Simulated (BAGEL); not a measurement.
# GeSiH5O (SMILES [SiH2][O][GeH3]) at UHF/STO-3G (density fitting with qzvpp-jkfit)

What is the energy change on altering one bond length of GeSiH5O at UHF/STO-3G (density fitting with qzvpp-jkfit)? 

The calculation is run with BAGEL 1.2.2.

2 further runs of the same task are left out: 1 that didn't finish, 1 set aside as unsound or not needed.

## 1. The molecule

The species is GeSiH5O (8 atoms), meant as a doublet with charge 0. As SMILES, `[SiH2][O][GeH3]`. The shape is that of a PBE0-D4/def2-TZVP optimisation. This is one conformer, not always the lowest.

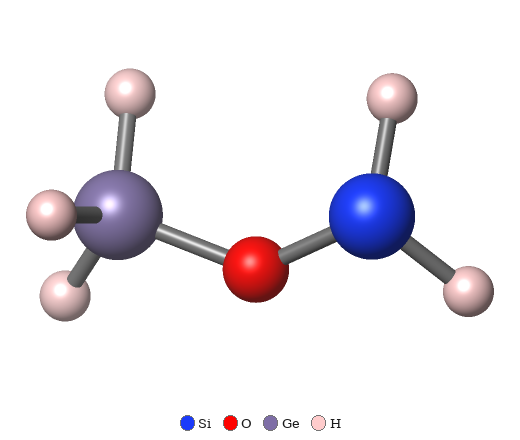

Viewed from a chosen angle; silicon blue, oxygen red, germanium purple, hydrogen pink.

## 2. A single-point energy at UHF/STO-3G (density fitting with qzvpp-jkfit)

calc.json

```json
{ "bagel" : [

{
  "title" : "molecule",
  "basis" : "sto-3g",
  "df_basis" : "qzvpp-jkfit",
  "angstrom" : "true",
  "geometry" : [
    { "atom" : "Si", "xyz" : [   -0.550600,    1.206300,   -1.211300 ] },
    { "atom" : "O", "xyz" : [   -0.346600,   -0.291400,   -0.586500 ] },
    { "atom" : "Ge", "xyz" : [    0.665200,   -0.969000,    0.712400 ] },
    { "atom" : "H", "xyz" : [   -1.828800,    1.215500,   -1.979900 ] },
    { "atom" : "H", "xyz" : [   -0.604100,    2.231300,   -0.119900 ] },
    { "atom" : "H", "xyz" : [    0.649600,    0.011800,    1.896300 ] },
    { "atom" : "H", "xyz" : [    2.086900,   -1.150300,    0.160500 ] },
    { "atom" : "H", "xyz" : [    0.020300,   -2.311100,    1.072500 ] }
  ]
},
{
  "title" : "uhf",
  "nopen" : 1
},
{
  "title" : "print",
  "file" : "orbitals.molden",
  "orbitals" : "true"
}

]}
```

Started as:

```
$ BAGEL_NUM_THREADS=1 BAGEL calc.json > calc.out
```

The log of the run:

```text
* using 1 threads per process

  ===============================================================
  ===============================================================

  *** Geometry ***

  { "atom" : "Si", "xyz" : [     -1.040483,      2.279577,     -2.289025 ] },
  { "atom" : "O", "xyz" : [     -0.654979,     -0.550666,     -1.108324 ] },
  { "atom" : "Ge", "xyz" : [      1.257046,     -1.831145,      1.346241 ] },
  { "atom" : "H", "xyz" : [     -3.455931,      2.296962,     -3.741469 ] },
  { "atom" : "H", "xyz" : [     -1.141584,      4.216546,     -0.226578 ] },
  { "atom" : "H", "xyz" : [      1.227566,      0.022299,      3.583488 ] },
  { "atom" : "H", "xyz" : [      3.943669,     -2.173752,      0.303301 ] },
  { "atom" : "H", "xyz" : [      0.038361,     -4.367346,      2.026731 ] },

  Number of auxiliary basis functions:      561

  Since a DF basis is specified, we compute 2- and 3-index integrals:
    o Being stored without compression. Storage requirement is 0.006 GB

  Number of basis functions:       37
  Number of electrons      :       59

    * METHOD: MOLECULE                             0.21

  *** Open-shell HF ***

  === Nuclear Repulsion ===
   254.8029133422

      * DIIS with orbital gradients will be used.

  === UHF iteration (sto-3g) ===
      0      -2414.02270555          0.02079131           0.07
      1      -2414.07422561          0.00923676           0.07
      2      -2414.08403925          0.00410055           0.07
      3      -2414.08604083          0.00073615           0.07
      4      -2414.08634544          0.00014894           0.07
      5      -2414.08638727          0.00004473           0.07
      6      -2414.08639407          0.00001573           0.07
      7      -2414.08639534          0.00000535           0.07
      8      -2414.08639549          0.00000219           0.07
      9      -2414.08639552          0.00000059           0.07
     10      -2414.08639552          0.00000020           0.07
     11      -2414.08639552          0.00000008           0.07
     12      -2414.08639552          0.00000004           0.07
     13      -2414.08639552          0.00000002           0.07
     14      -2414.08639552          0.00000001           0.07
    * SCF iteration converged.

    * S^2 (UHF) is 0.7528

    * Permanent dipole moment:
           (   -0.482281,    -0.057144,    -0.139725) a.u.

    * METHOD: UHF                                  1.10

    * METHOD: PRINT                                0.00

  ===============================================================
```

Wall time 1.5 s (1 thread of Arm Neoverse V2, shared host); peak memory 0.082 GiB.

## 3. The distorted shape

hf.json

```json
{ "bagel": [

{
  "title": "molecule",
  "basis": "sto-3g",
  "df_basis": "qzvpp-jkfit",
  "angstrom": true,
  "geometry": [
    { "atom": "Si", "xyz": [       0.088520,       1.201700,      -0.826988 ] },
    { "atom": "O", "xyz": [       0.292520,      -0.296000,      -0.202188 ] },
    { "atom": "Ge", "xyz": [       1.304320,      -0.973600,       1.096712 ] },
    { "atom": "H", "xyz": [      -1.828800,       1.215500,      -1.979900 ] },
    { "atom": "H", "xyz": [       0.035020,       2.226700,       0.264412 ] },
    { "atom": "H", "xyz": [       1.288720,       0.007200,       2.280612 ] },
    { "atom": "H", "xyz": [       2.726020,      -1.154900,       0.544812 ] },
    { "atom": "H", "xyz": [       0.659420,      -2.315700,       1.456812 ] }
  ]
},

{
  "title": "uhf",
  "nopen": 1
},

{
  "title": "print",
  "file": "orbitals.molden",
  "orbitals": true
}

]}
```

Started as:

```
$ BAGEL_NUM_THREADS=1 BAGEL hf.json > hf.out
```

The log of the run:

```text
* using 1 threads per process

  ===============================================================
  ===============================================================

  *** Geometry ***

  { "atom" : "Si", "xyz" : [      0.167279,      2.270884,     -1.562781 ] },
  { "atom" : "O", "xyz" : [      0.552783,     -0.559359,     -0.382080 ] },
  { "atom" : "Ge", "xyz" : [      2.464808,     -1.839837,      2.072485 ] },
  { "atom" : "H", "xyz" : [     -3.455931,      2.296962,     -3.741469 ] },
  { "atom" : "H", "xyz" : [      0.066178,      4.207853,      0.499666 ] },
  { "atom" : "H", "xyz" : [      2.435328,      0.013606,      4.309732 ] },
  { "atom" : "H", "xyz" : [      5.151431,     -2.182445,      1.029545 ] },
  { "atom" : "H", "xyz" : [      1.246123,     -4.376039,      2.752976 ] },

  Number of auxiliary basis functions:      561

  Since a DF basis is specified, we compute 2- and 3-index integrals:
    o Being stored without compression. Storage requirement is 0.006 GB

  Number of basis functions:       37
  Number of electrons      :       59

    * METHOD: MOLECULE                             0.21

  *** Open-shell HF ***

  === Nuclear Repulsion ===
   252.2235007159

      * DIIS with orbital gradients will be used.

  === UHF iteration (sto-3g) ===
      0      -2413.85510192          0.02348802           0.07
      1      -2413.94117647          0.01120539           0.06
      2      -2413.96191128          0.00549584           0.06
      3      -2413.96991363          0.00157430           0.06
      4      -2413.97746502          0.00113909           0.07
      5      -2413.98209168          0.00034644           0.06
      6      -2413.98226976          0.00007660           0.06
      7      -2413.98230175          0.00003960           0.06
      8      -2413.98232172          0.00001589           0.06
      9      -2413.98232353          0.00000762           0.06
     10      -2413.98232426          0.00000338           0.06
     11      -2413.98232446          0.00000172           0.06
     12      -2413.98232451          0.00000051           0.06
     13      -2413.98232451          0.00000014           0.06
     14      -2413.98232451          0.00000008           0.07
     15      -2413.98232451          0.00000004           0.07
     16      -2413.98232451          0.00000001           0.07
     17      -2413.98232451          0.00000001           0.06
    * SCF iteration converged.

    * S^2 (UHF) is 0.9961

    * Permanent dipole moment:
           (   -0.531631,     0.067154,    -0.431390) a.u.

    * METHOD: UHF                                  1.28

    * METHOD: PRINT                                0.00

  ===============================================================
```

It took 1.6 s on 1 thread of Arm Neoverse V2, shared host; peak memory 0.082 GiB.

## 4. What came out

At UHF/STO-3G (density fitting with qzvpp-jkfit):

| quantity | value |
| --- | --- |
| first shape: total energy | -2414.08640 Eh |
| first shape: dipole moment | 1.28 D |
| first shape: ⟨S²⟩ | 0.753 |
| distorted shape: total energy | -2413.98232 Eh |
| distorted shape: dipole moment | 1.75 D |
| distorted shape: ⟨S²⟩ | 0.996 |
| energy change with the Si1–H4 bond stretched from 1.492 to 2.237 Å | 2.832 eV |

What this shows: With the Si1–H4 bond stretched from 1.492 to 2.237 Å the energy rises by 2.83 eV (273 kJ/mol). The first shape isn't relaxed at this level, so the change isn't measured from a minimum. The minimal basis adds a large error of its own. ⟨S²⟩ (distorted shape) is 1.00 where a pure doublet has 0.75: the reference is spin-contaminated.
